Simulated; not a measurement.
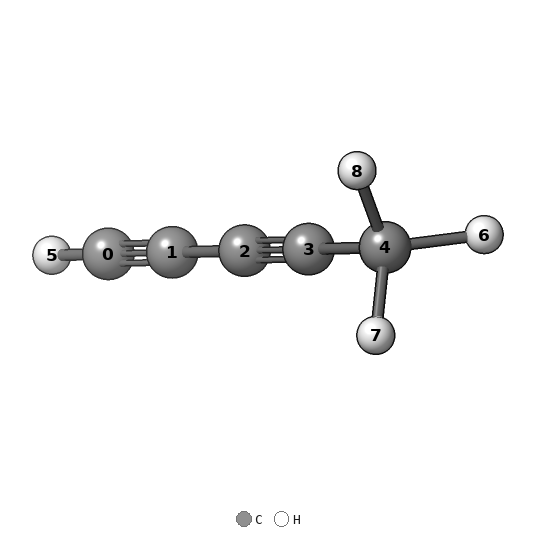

The structure as it stands in the input. Atoms are numbered from 0, in the order of the input.

Input:

```yaml
crystal:
  periodic: [false, false, false]
  atoms:
    - {symbol: C, position_ang: [-1.795075, 2.424945, -0.946521]}
    - {symbol: C, position_ang: [-1.108154, 1.501560, -0.587097]}
    - {symbol: C, position_ang: [-0.331852, 0.457047, -0.181200]}
    - {symbol: C, position_ang: [0.355300, -0.468321, 0.178416]}
    - {symbol: C, position_ang: [1.176493, -1.576449, 0.608803]}
    - {symbol: H, position_ang: [-2.401202, 3.239893, -1.263542]}
    - {symbol: H, position_ang: [2.236761, -1.356451, 0.459367]}
    - {symbol: H, position_ang: [0.935598, -2.481339, 0.044845]}
    - {symbol: H, position_ang: [1.020631, -1.787188, 1.670028]}
basis:
  gaussian: {orbitals: "6-31G*"}
hamiltonian: {xc: {name: PBE}, dispersion: d3bjatm}
md: {timestep: 0.5 fs, n_steps: 50, ensemble: nvt_nose_hoover, temperature: 700, initial_velocities: maxwell_boltzmann, seed: 4}
```

It was started with:

```sh
dft run in.yaml --threads 2 --pin off --events-out ev --progress --plain --max-ram 4352MiB
```

Result (its end):

```
mean field -5239.19174663 eV, -192.5367454369 hartree, gradient 2.5e-5 eV, S^2 0.000000; 1 other end points of the search recorded, 0 dependent functions left out
the calculation of the forces begins
reference -5239.19177200 eV, -192.5367463693 hartree; 17, 17 occupied and 66, 66 virtual orbitals, 987 factors
md step    50: t =    25.00 fs  T =   345.1 K  F+E_penalty+E_count = -5239.34219466 eV  E_kin = 0.312246 eV  conserved = -5239.03686433 eV  (28 SCF iters)
Total energy: -5239.34222004 eV, -192.5422752326 hartree
Atom 0 at    -1.746984     2.488992    -1.007759 Å, force    -0.722923    -0.310387     0.118599 eV/Å
Atom 1 at    -1.174146     1.453545    -0.616555 Å, force     0.215522     0.635881    -0.086643 eV/Å
Atom 2 at    -0.379722     0.409193    -0.171904 Å, force     0.117816     0.533642     0.467942 eV/Å
Atom 3 at     0.410483    -0.382384     0.378504 Å, force    -1.370670    -0.357602    -0.670467 eV/Å
Atom 4 at     1.190791    -1.617904     0.541221 Å, force    -0.275326    -0.383050    -0.301150 eV/Å
Atom 5 at    -2.502425     3.276229    -1.275391 Å, force     1.194795    -1.092448     0.327690 eV/Å
Atom 6 at     2.195594    -1.287140     0.255663 Å, force     0.629796    -0.540916     0.159008 eV/Å
Atom 7 at     0.847359    -2.387603    -0.229170 Å, force     0.301798     0.710982     0.720745 eV/Å
Atom 8 at     1.207061    -2.137425     1.550643 Å, force    -0.090808     0.803898    -0.735725 eV/Å
Dipole moment:     0.104483    -0.214256     0.014375 e Å
```

Self-consistency was reached.

Run time: the run behind this (9 atoms in its input) needed 43 s on 2 threads of Intel Xeon Platinum 8375C. The host was shared, and the program was a development build.
